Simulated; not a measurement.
```xyz
10

O    -1.9679   -0.9968   -1.0501
Si   -0.9386   -0.9217    0.2316
C     0.4401    0.2979   -0.0843
N     0.7798    1.1740   -0.9245
C     1.6760    0.9955    0.2714
H    -2.2586   -0.1681   -1.4432
H    -0.3601   -2.2719    0.4046
H    -1.5944   -0.4744    1.4886
H     2.6395    0.5253    0.0956
H     1.6674    1.7891    1.0135
```

The calculation used an electronic-structure code, RKS PBE0/def2-mTZVP.

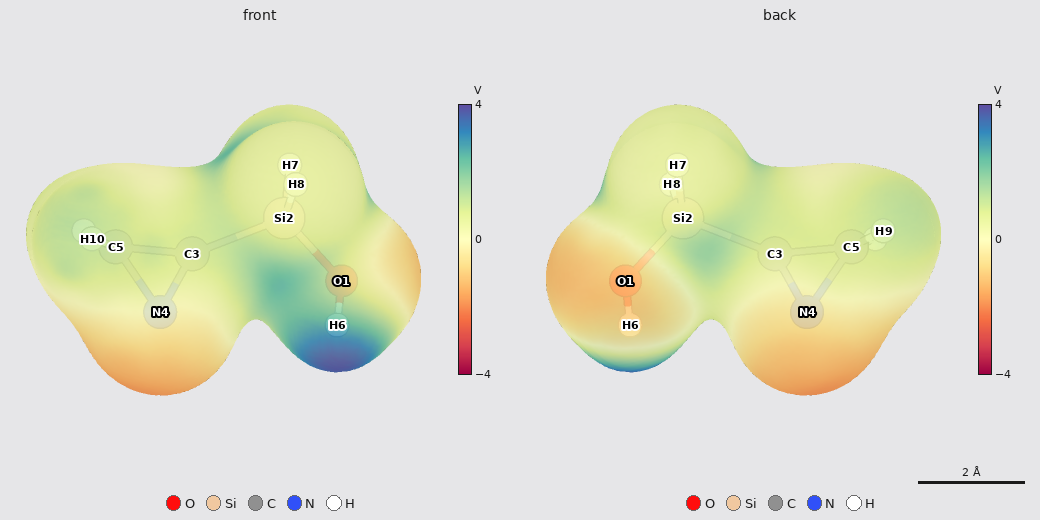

C2H5NOSi. The molecular electrostatic potential painted on the density surface at 0.004 e/bohr³, seen from the front and from behind; the colour scale runs from red (negative) to blue (positive).

Describe the electrostatic potential map.

Answer. The most negative region (about −1.8 V) lies over N4, the most positive (about +3.8 V) over H6. N4 is a likely acceptor of a hydrogen bond.

Cost: the PBE0/def2-mTZVP relaxation behind this (10 atoms in its input) took 55 s (wall time) on 2 threads of Arm Neoverse V1, with a peak memory of 0.25 GiB. The host was shared, so the time is rough. The program was a development build.
